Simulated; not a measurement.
# Structure of Tl₂Se

Tl₂Se, cubic, space group Pn3̄m (No. 224); a = 6.874 Å. Cell and atoms were relaxed with PBEsol.

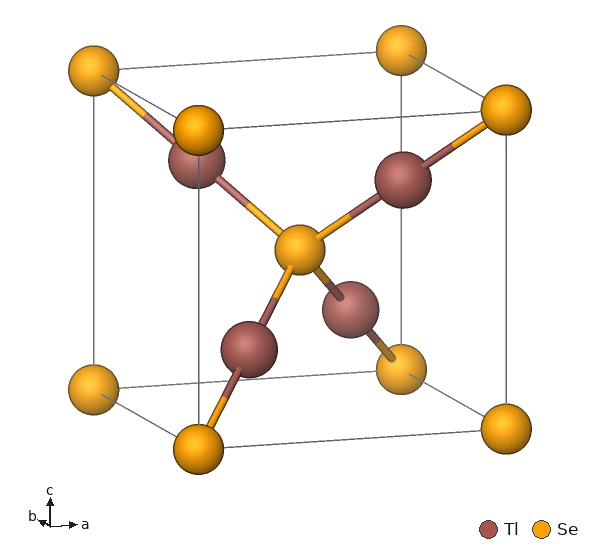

The picture shows more atoms than one cell owns: a corner is shared by eight cells, an edge by four and a face by two. That gives:

| element | place | drawn | share of each | atoms |
| --- | --- | --- | --- | --- |
| Tl | inside | 4 | 1 | 4 |
| Se | at a corner | 8 | 1/8 | 1 |
| Se | inside | 1 | 1 | 1 |

So the cell holds 4 Tl and 2 Se, which is two formula units of Tl₂Se.

Its volume is 324.86 Å³ and the atoms in it weigh 975.46 u, so the density is 975.46 × 1.6605 / 324.86 = 4.99 g/cm³.

This arrangement was built for the calculation; it isn't taken from a measured crystal.

The run (cell relaxation, PBEsol, Tl2Se, 6 atoms, k-mesh 6×6×6, cutoff 420 eV) took 5.3 s on 8 threads of Arm Neoverse V2, shared host.
